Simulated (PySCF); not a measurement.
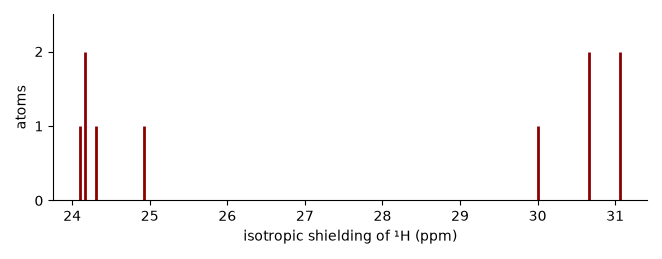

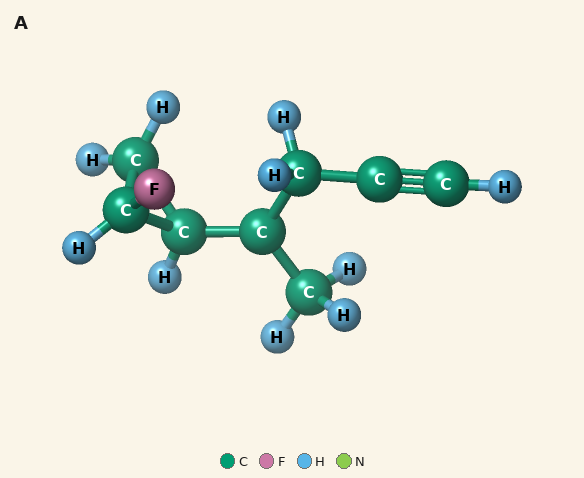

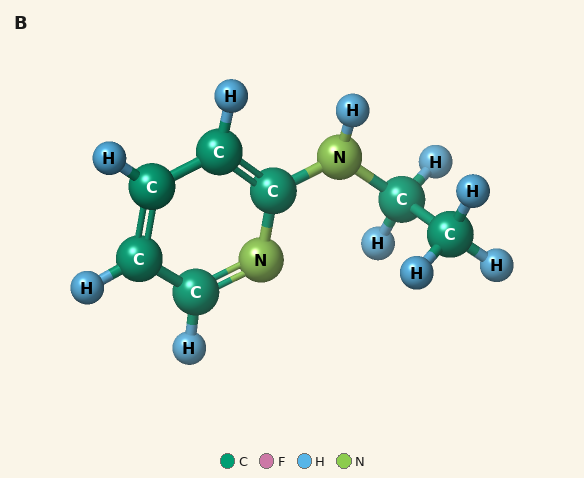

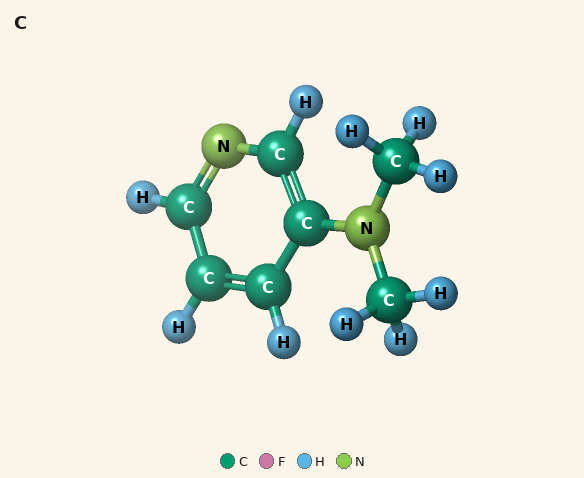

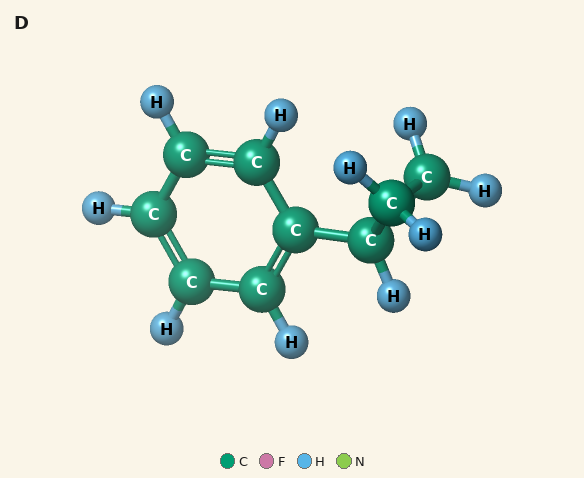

The sticks are computed shieldings of one of the molecules, for one fixed geometry (GFN2-xTB) with near-equal lines merged to their mean. Low shielding means a high chemical shift. Method: GIAO PBE0/pcSseg-1 NMR shielding, non-relativistic, gas phase (PySCF 2.14.0).

Question: Match the spectrum to a structure.

Answer: D, `c1ccc(C2CC2)cc1`. Its 10 H atoms give lines at 24.10, 24.17 (2 atoms), 24.30, 24.92, 30.01, 30.66 (2 atoms), 31.06 (2 atoms) ppm.

Cost: 4 timed runs behind this (PBE0/pcSseg-1 NMR shielding; inputs of 19 atoms) needed 28 to 38 s of wall time each, on one thread (processor not recorded).
